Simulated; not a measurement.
# SnI₂: infrared lines

SnI₂ (space group Fm3̄m, No. 225), with a = 7.606 Å. The modes were computed with LDA by linear response (a plane-wave cutoff of 420 eV and 12 × 12 × 12 k-points), at the computed lattice constants. Each line is drawn with a width of 4 cm⁻¹, chosen for the plot; the lines are those of transverse modes, and the longitudinal ones of polar modes lie higher.

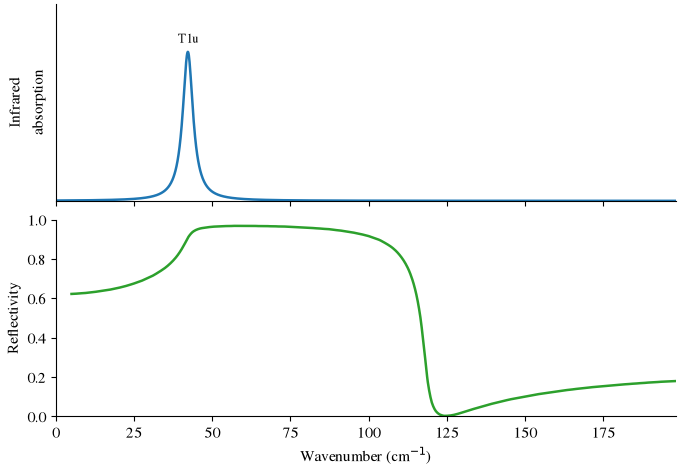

The primitive cell has three atoms, so there are 6 optical modes at the zone centre; they fall on two frequencies. Only the T1u mode at 42.2 cm⁻¹ shows in the infrared spectrum. So soft a polar mode, at 42 cm⁻¹, depends strongly on volume and functional: the crystal is close to becoming ferroelectric. The vibrations raise the dielectric constant from 9.09 (electrons alone) to 71.3. By the Lyddane–Sachs–Teller relation the longitudinal partner of the single infrared mode then lies at 118 cm⁻¹. More than 80 % of the light is reflected from about 40 to 110 cm⁻¹: the reststrahlen band. The reflectivity treats each mode as an oscillator whose damping is assumed to be 2 % of its frequency. Away from the zone centre this structure has imaginary frequencies with LDA, so it isn't stable at this level.

| frequency (cm⁻¹) | modes | symmetry | infrared (strongest = 100) |
| --- | --- | --- | --- |
| 42.2 | 3 | T1u | 100 |
| 92.6 | 3 | T2g | 0 |

This is a hypothetical crystal: its structure was drawn up for calculations, not measured.

Cost of the run (DFPT phonons, LDA, SnI2, 3 atoms, k-mesh 12×12×12, cutoff 420 eV): 100 s of wall time on 8 threads of Arm Neoverse V2, shared host.
